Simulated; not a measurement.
# PaCuO₂: single-point calculation (part 1 of 2)

- system: PaCuO₂ (R-3m, 8 atoms in the cell)
- method: DFT PBE+U, scalar-relativistic, plane waves, PAW, Ueff = 3 eV on Pa f, spin-polarised

The structure was built on a prototype by a generator; it need not be a known phase. It belongs to a series of runs on one base structure; here: antiferromagnetic, doubled cell, propagation vector (0, 0, 1/2). Figures and captions count atoms from 1; the log counts them from 0 in places.

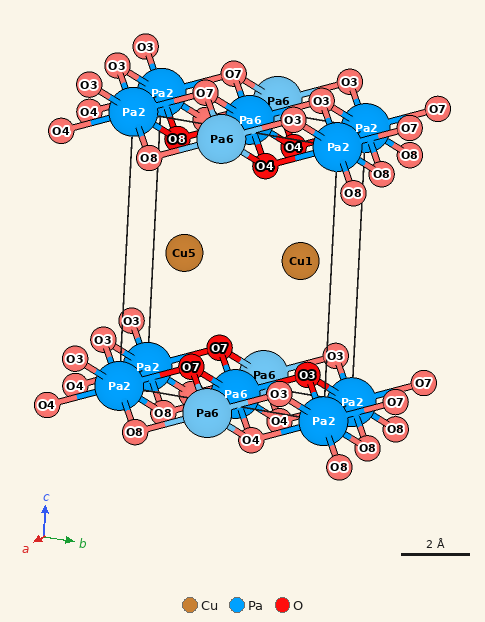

**Figure 1.** The input geometry (ball-and-stick view of the reduced cell, seen slightly off an axis; neighbours outside the cell are drawn fainter; atoms are numbered from 1 in the order of the input).

### Results in brief

- outcome: converged
- space group (tolerance 0.01 Å): R-3m (166)
- electrons treated: 88
- free energy: −42817.3905 eV
- Fermi energy: 7.221 eV
- gap on the k-point mesh: none (metallic)
- net moment of the cell: 0.00 μB
- integrated absolute moment: 2.06 μB
- pressure: −0.05 GPa
- largest force (length of the vector): 0.002 eV/Å
- hardware: 2 threads of Arm Neoverse V2, 24 GiB of memory available, shared host
- wall time: 2.7 min (CPU time 5.4 min)
- peak memory: 2.9 GiB

### Notes

Spin–orbit coupling is left out, which matters for Pa.

### Input file
```yaml
crystal:
  lattice:
    - [1.8139299083, 1.0472729208, 7.8875133729]
    - [-1.8139299083, 1.0472729208, 7.8875133729]
    - [0.0, -4.1890916834, 15.7750267459]
  atoms:
    - { symbol: Cu, position: [0.5, 0.5, 0.25] }
    - { symbol: Pa, position: [1.0, 1.0, 1.0], spin: 2.0 }
    - { symbol: O, position: [0.2936012842, 0.2936012842, 0.1468006421] }
    - { symbol: O, position: [0.7063987158, 0.7063987158, 0.3531993579] }
    - { symbol: Cu, position: [0.5, 0.5, 0.75] }
    - { symbol: Pa, position: [1.0, 1.0, 0.5], spin: -2.0 }
    - { symbol: O, position: [0.2936012842, 0.2936012842, 0.6468006421] }
    - { symbol: O, position: [0.7063987158, 0.7063987158, 0.8531993579] }
basis:
  ecutwfc: 420
  ecutrho_ratio: 4
kpoints:
  mp_grid: { grid: [10, 10, 5] }
hamiltonian:
  xc: pbe
  hubbard: { sites: [{ species: Pa, l: f, u_eff: 3.0 }] }
scf:
  occupations: { method: gaussian, width: 0.05 }
  lower_state_search: "off"
output:
  forces: true
  stress: true
  eigenvalues: true
  populations: true
  hubbard: { sites: [{ species: Pa, l: f }] }
  write_density: true
  write_potential: true
  elf: true
  volumetric_format: npy
magnetization:
  spin_polarized: true
checkpoint:
  read: start.run
  write: ck
  compress: false
  write_wavefunctions: false
  write_every: 100000
```

Launched with:
```bash
dft run input.yaml --threads 2 --pin off --max-ram 3072MiB --backend cpu --events-out ev --progress --plain --runs-dir out
```

### Log
```
Cu: projections on atomic orbitals take those of the free atom [Ne] 3s2 3p6 3d10 4s1, of charge +0.00 (hamiltonian.pseudopotentials.projection_atoms); the dataset's partial waves leave at most 2.0e-6 of an orbital's norm unspanned inside its sphere
Pa: projections on atomic orbitals take those of the free atom [Xe 4f14 5d10] 5f2 6s2 6p6 6d1 7s2, of charge +0.00 (hamiltonian.pseudopotentials.projection_atoms); the dataset's partial waves leave at most 6.5e-5 of an orbital's norm unspanned inside its sphere
O: projections on atomic orbitals take those of the free atom [He] 2s2 2p4, of charge +0.00 (hamiltonian.pseudopotentials.projection_atoms); the dataset's partial waves leave at most 1.9e-8 of an orbital's norm unspanned inside its sphere
band count auto-derived: 62 (N_el = 88.0; filled up to band 44; 56 by the electrons, moments and atoms)
Engine: dft, aarch64-unknown-linux-gnu
Pseudopotentials: kind: paw
Pseudopotential: Cu, paw, valence charge 19, recommended cutoff 420 eV (normal), Cu.paw
Pseudopotential: Pa, paw, valence charge 13, recommended cutoff 420 eV (normal), Pa.paw
Pseudopotential: O, paw, valence charge 6, recommended cutoff 420 eV (normal), O.paw
Functional definition: PBE
  parameter kappa = 0.804
  parameter beta = 0.06672455060314922
  exchange = pbe_x(kappa = kappa, mu = beta*pi^2/3)
  correlation = pbe_c(beta = beta)
Crystal: 8 atoms, lattice volume = 179.805 Å³
Basis set: ecut = 420 eV, 3481 PW (Γ), exchange–correlation on 120×120×240 points (8 copies of the dense FFT grid, shifted against one another)
Bands: 62, of which v1, the nominal top of the filled ones, is band 44 counted from 1 (43 counted from 0)
Symmetry: 4 space group operations
Space group: C2/m (ITA 12), of the structure as read, at distance tolerance 5.6e-5 Å
Magnetic group: BNS 12.63 (UNI 70), of the structure as read, at distance tolerance 5.6e-5 Å
k-points: 141 of 500
Non-local potential: Cu, projectors of the file, l = 0: 3, l = 1: 2, l = 2: 3, l = 3: 1
Non-local potential: Pa, projectors of the file, l = 0: 3, l = 1: 2, l = 2: 2, l = 3: 3
Non-local potential: O, projectors of the file, l = 0: 2, l = 1: 2, l = 2: 1
PAW form: soft (Blöchl's): semilocal exchange-correlation on the pseudo side does not see the compensation charge
PAW one-centre angular grid: Cu, 590 points (default); XC on 64 Gauss nodes
PAW one-centre angular grid: Pa, 590 points (default); XC on 64 Gauss nodes
PAW one-centre angular grid: O, 110 points (default); XC on 64 Gauss nodes
Initial density: read from a saved state, or passed on in memory by an earlier SCF of this step, an earlier step, the calling program or the single point that the run made first
Starting moments: Σ|m| = 4 μB on 2 of 8 sites; this step starts from the density that it was given
Initial wavefunctions: pseudopotential atomic-orbital guess
Functional: x = pbe(κ = 0.804, μ = 0.2195149727645171), c = pbe(β = 0.06672455060314922)
the translation (0, 0, 0.5) carries every atom to within crystal.symmetry.tolerance of an atom of its element with the starting moment reversed, but both spin channels are solved: the run starts from a saved state that isn't shown to keep it, or this solve from the single point that its walk made first
iter 1 solved again at ethr=3.73e-6 eV; its pass at ethr=3.10e-3 eV (dr2=3.28e-3 eV) is discarded
SCF iter   1: F=—  HF=-42817.390604 eV  |F-HF|=—  |Δ(HF+E_count)|=         —  Δρ=4.99e-4 (↑4.99e-4 ↓4.99e-4)  dr2=3.07e-3  dr2_m=1.67e-4  M=-0.000 μB ∫|m|=2.086 μB  β_m=0.30  ethr=3.73e-6  ⟨swp⟩=3.0  Hψ=103978  notcnv=0
preconditioner: auto → Kerker (q_TF=auto, 2.422 Å⁻¹)  [metal: Δε(μ)=0.008 eV  Ē_g=10.335 eV  σ=0.050 eV  W_gap=0.09  n_scr=48 (ndim 8)  ℏωp=22.8 eV  f_vac=0.122  D(μ)=3.01/eV (n_scr^D=10)]
spin=Collinear: Kerker preconditioning applied to the charge; magnetization (m = ρ↑ − ρ↓) channel mixes plain (no charge-response kernel on spin).
SCF iter   2: F=—  HF=-42817.390568 eV  |F-HF|=—  |Δ(HF+E_count)|=   3.62e-5  Δρ=3.39e-4 (↑3.38e-4 ↓3.39e-4)  dr2=1.95e-3  dr2_m=7.31e-5  M=0.000 μB ∫|m|=2.086 μB  β_m=0.57  ethr=3.49e-6  ⟨swp⟩=1.0  Hψ=17484  notcnv=0
SCF iter   3: F=—  HF=-42817.390522 eV  |F-HF|=—  |Δ(HF+E_count)|=   4.62e-5  Δρ=3.52e-4 (↑3.52e-4 ↓3.52e-4)  dr2=1.47e-3  dr2_m=1.68e-6  M=-0.000 μB ∫|m|=2.087 μB  β_m=0.46  ethr=2.21e-6  ⟨swp⟩=2.0  Hψ=20830  notcnv=0
SCF iter   4: F=—  HF=-42817.390341 eV  |F-HF|=—  |Δ(HF+E_count)|=   1.81e-4  Δρ=1.26e-4 (↑1.26e-4 ↓1.26e-4)  dr2=4.07e-4  dr2_m=6.01e-6  M=0.000 μB ∫|m|=2.089 μB  β_m=0.73  ethr=1.68e-6  ⟨swp⟩=2.0  Hψ=20404  notcnv=0
SCF iter   5: F=—  HF=-42817.390348 eV  |F-HF|=—  |Δ(HF+E_count)|=   7.68e-6  Δρ=1.44e-4 (↑1.44e-4 ↓1.44e-4)  dr2=1.63e-4  dr2_m=4.42e-6  M=0.000 μB ∫|m|=2.095 μB  β_m=0.66  ethr=4.62e-7  ⟨swp⟩=2.8  Hψ=27458  notcnv=0
SCF iter   6: F=—  HF=-42817.390334 eV  |F-HF|=—  |Δ(HF+E_count)|=   1.44e-5  Δρ=3.46e-5 (↑3.46e-5 ↓3.46e-5)  dr2=7.74e-6  dr2_m=4.61e-7  M=0.000 μB ∫|m|=2.097 μB  β_m=0.83  ethr=1.85e-7  ⟨swp⟩=2.0  Hψ=25945  notcnv=0
SCF iter   7: F=—  HF=-42817.390417 eV  |F-HF|=—  |Δ(HF+E_count)|=   8.26e-5  Δρ=2.93e-5 (↑2.93e-5 ↓2.93e-5)  dr2=4.54e-6  dr2_m=3.95e-7  M=0.000 μB ∫|m|=2.097 μB  β_m=0.92  ethr=8.80e-9  ⟨swp⟩=2.0  Hψ=27664  notcnv=0
SCF iter   8: F=—  HF=-42817.390436 eV  |F-HF|=—  |Δ(HF+E_count)|=   1.98e-5  Δρ=2.80e-5 (↑2.79e-5 ↓2.80e-5)  dr2=1.01e-5  dr2_m=4.97e-7  M=-0.000 μB ∫|m|=2.098 μB  β_m=0.96  ethr=5.16e-9  ⟨swp⟩=2.0  Hψ=27670  notcnv=0
SCF iter   9: F=—  HF=-42817.390447 eV  |F-HF|=—  |Δ(HF+E_count)|=   1.09e-5  Δρ=2.90e-5 (↑2.90e-5 ↓2.90e-5)  dr2=6.40e-6  dr2_m=1.05e-7  M=0.000 μB ∫|m|=2.098 μB  β_m=0.34  ethr=5.16e-9  ⟨swp⟩=2.0  Hψ=27384  notcnv=0
SCF iter  10: F=—  HF=-42817.390454 eV  |F-HF|=—  |Δ(HF+E_count)|=   6.77e-6  Δρ=1.10e-5 (↑1.09e-5 ↓1.10e-5)  dr2=4.28e-7  dr2_m=5.66e-8  M=0.000 μB ∫|m|=2.097 μB  β_m=0.59  ethr=5.16e-9  ⟨swp⟩=2.2  Hψ=26220  notcnv=0
SCF iter  11: F=—  HF=-42817.390464 eV  |F-HF|=—  |Δ(HF+E_count)|=   9.91e-6  Δρ=7.80e-6 (↑7.80e-6 ↓7.80e-6)  dr2=3.39e-7  dr2_m=1.42e-8  M=0.000 μB ∫|m|=2.097 μB  β_m=0.92  ethr=4.87e-10  ⟨swp⟩=3.5  Hψ=34114  notcnv=0
SCF iter  12: F=-42817.390466 eV  HF=-42817.390466 eV  |F-HF|=6.94e-8  |Δ(HF+E_count)|=   2.26e-6  Δρ=3.74e-6 (↑3.68e-6 ↓3.74e-6)  dr2=7.05e-8  dr2_m=1.25e-9  M=-0.000 μB ∫|m|=2.097 μB  ethr=1.14e-10  ⟨swp⟩=7.4  Hψ=111449  notcnv=0
SCF 1 converged in 12 iterations: F = -42817.390466 eV  dr2 = 7.05e-8
  greatest PAW one-centre occupation: 1.000 electrons in one spin orbital (limit 2), on the Cu atom at site 4 (counted from 0), in its partial waves of l = 0
```

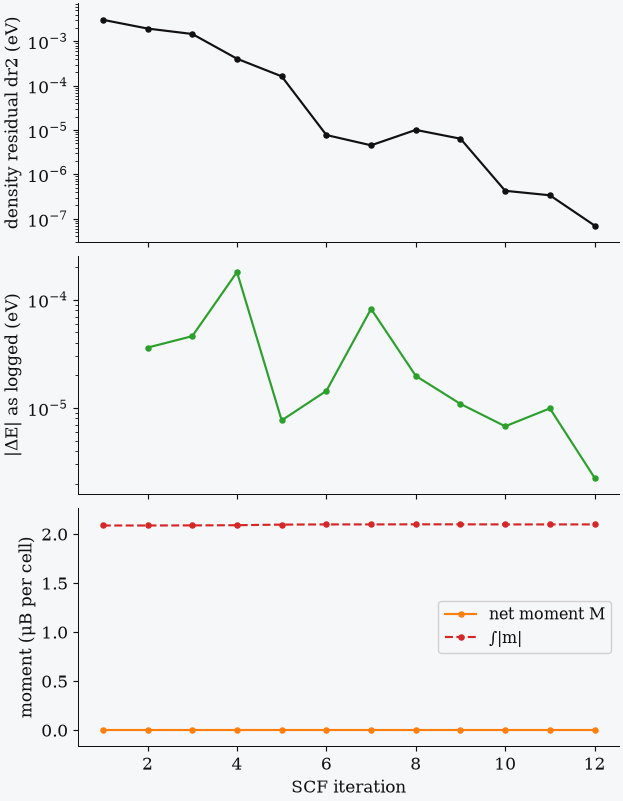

**Figure 2.** Convergence of the self-consistent field: density residual dr2, size of the energy change and magnetic moment against the SCF iteration. The residual comes down, with one marked jump up, by a factor of about 2, at step 8. The net moment stays at 0.0 μB per cell.

```
SCF converged after 12 iterations
Magnetization: -0.0000 μB (44.0000 up, 44.0000 down)
Absolute magnetization: 2.0629 μB (∫|ρ↑−ρ↓|, with the PAW one-centre terms)
Spin contamination: 0.9727 ħ² per cell (⟨S²⟩ above its minimum at these occupations)
Per-site moments (μB) at R_I (Å): [(-9.794919176249688e-8, 1.4964921743316548), (0.7518408511639013, 0.9470469427966476), (-0.00755547663174281, 0.9470469427966476), (0.007555522647797671, 0.9470469427966474), (-9.794919198288544e-8, 1.4964921743316548), (-0.7518421750037728, 0.9470469427966474), (0.007555522647797639, 0.9470469427966474), (-0.007555476631742797, 0.9470469427966476)]
Free energy (F): -42817.390466 eV
Harris-Foulkes:  -42817.390466 eV  (|F-HF|=6.94e-8)
Internal energy: -42817.386643 eV  (E = F + TS)
E sigma→0 (E₀):  -42817.388555 eV
Entropy (-TS):   -0.003823 eV (-0.478 meV/atom)
Fermi energy:    7.221215 eV
--- Per-component energies (eV) ---
  E_band       = -1270.662648
  E_kinetic    = 1796.050526
  E_local      = -14747.994773  (includes V_loc(G=0)·N_el)
  E_nonlocal   = 1397.371628
  E_hartree    = 6275.674777
  E_xc         = -932.879407
  E_vxc        = -947.710276  (∫ρ·V_xc dr)
  E_hubbard    = 2.362276  (on-site DFT+U / exact-exchange correction)
  E_vhub       = -0.517003  (the Hubbard potential's part of the band-sum identity)
  E_paw        = -28918.044799  (= ΣΔE_a)
  E_vpaw       = -1319.193245  (= ΣTr[D̂ρ^β])
  E_aug_tail   = 0.010262  (compensation charges beyond the density's cutoff)
  E_ewald      = -7689.937133
  E_smearing   = -0.003823  (= −TS)
  E_closure    = 0.000000  (closes the sum)
  Σ components = -42817.390466   (vs F -42817.390466, Δ=0.00e0)
--- Forces (eV/Å), atoms counted from 1 ---
  atom   1  Cu     0.00000000     0.00000187     0.00000047
  atom   2  Pa     0.00000000     0.00000000    -0.00000000
  atom   3  O      0.00000000    -0.00135644    -0.00173060
  atom   4  O      0.00000000     0.00135634     0.00173575
  atom   5  Cu     0.00000000    -0.00000187    -0.00000047
  atom   6  Pa     0.00000000     0.00000000     0.00000000
  atom   7  O      0.00000000    -0.00135634    -0.00173575
  atom   8  O      0.00000000     0.00135644     0.00173060
  max |Σ_I F_I| component: 4.34e-19 eV/Å
--- Stress (GPa, compression-positive) ---
       -0.137606       0.000000       0.000000
        0.000000      -0.036026       0.002351
        0.000000       0.002422       0.011937
  P = ⅓ Tr σ = -0.0539 GPa (-0.539 kbar)
--- Band table (eV; the first three rows and the last of 282) ---
```
